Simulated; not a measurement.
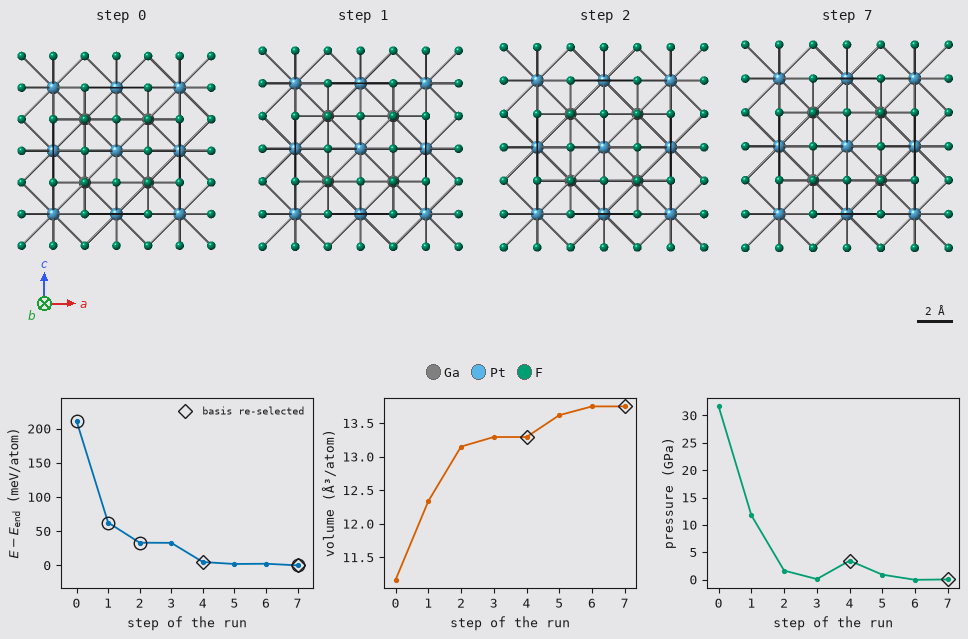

Frames of a relaxation of solid Ga2PtF6 (a generated structure, set up in Fm-3m) (coarse preliminary run), marked on the history of the run. The picture is a ball-and-stick view of the conventional cell (4 times the calculation's cell), seen along the b axis. Lengths and directions refer to the drawn axes.

All numbers below come from DFT PBE, scalar-relativistic, plane waves, PAW.

The input:
```yaml
crystal:
  lattice:
    - [0.0, 3.69010556, 3.69010556]
    - [3.69010556, 0.0, 3.69010556]
    - [3.69010556, 3.69010556, 0.0]
  atoms:
    - { symbol: Ga, position: [0.75, 0.75, 0.75] }
    - { symbol: Ga, position: [0.25, 0.25, 0.25] }
    - { symbol: Pt, position: [0.0, 0.0, 0.0] }
    - { symbol: F, position: [0.5, 0.0, 0.0] }
    - { symbol: F, position: [0.0, 0.5, 0.5] }
    - { symbol: F, position: [0.0, 0.5, 0.0] }
    - { symbol: F, position: [0.5, 0.0, 0.5] }
    - { symbol: F, position: [0.0, 0.0, 0.5] }
    - { symbol: F, position: [0.5, 0.5, 0.0] }
basis:
  ecutwfc: 420
kpoints:
  mp_grid: { grid: [4, 4, 4] }
hamiltonian:
  xc: pbe
scf:
  occupations: { method: gaussian, width: 0.1 }
  lower_state_search: "off"
output:
  forces: true
  stress: true
  eigenvalues: true
relax:
  adjacent_minimum: "off"
  f_tol: 0.04
  max_steps: 70
  cell: { stress_tol: 0.4 }
```

Command:
```bash
dft run input.yaml --threads 1 --pin off --max-ram 2048MiB --backend cpu --events-out ev --progress --plain --runs-dir out
```

> What happens along the run?

After 5 accepted moves (7 points after the start) the energy has fallen by 211 meV per atom. All forces vanish by symmetry, so only the cell relaxes. Pressure: 31.66 GPa at the start and 0.03 GPa at the end. The SCF was repeated twice at an unchanged geometry on a basis and grid sized afresh for the cell, which shifted the energy by 28.1 meV per atom at most. The atoms keep their places relative to the cell (all moves are under 0.005 Å). The drawn cell changes as follows: a = b = c 7.380 → 7.910 Å (+7.2 %); the volume changes by +23.1 %. Near-neighbour distances that change, for instance: Pt3–F4 2.609 → 2.797 Å, Ga1–F4 1.845 → 1.978 Å. The space group stays Fm-3m (No. 225). Cost: 29 s on 1 thread of Arm Neoverse V2, on a shared host, peak memory 0.48 GiB. Energy changes below include the shifts from bases selected anew. From step 0 to 1: volume +10.5 %, energy −149 meV per atom. From step 1 to 2: volume +6.6 %, energy −29.6 meV per atom. From step 2 to 7: volume +4.6 %, energy −33.1 meV per atom.

| step | E − E(0), meV/atom | pressure, GPa | volume, Å³/atom | note |
| --- | --- | --- | --- | --- |
| 0 | 0.00 | 31.66 | 11.166 |  |
| 1 | -148.74 | 11.75 | 12.338 |  |
| 2 | -178.30 | 1.65 | 13.151 |  |
| 3 | -178.49 | 0.10 | 13.294 |  |
| 4 | -206.54 | 3.46 | 13.294 | same geometry, new basis |
| 5 | -209.42 | 0.90 | 13.619 |  |
| 6 | -209.07 | -0.04 | 13.750 |  |
| 7 | -211.42 | 0.03 | 13.750 | same geometry, new basis |
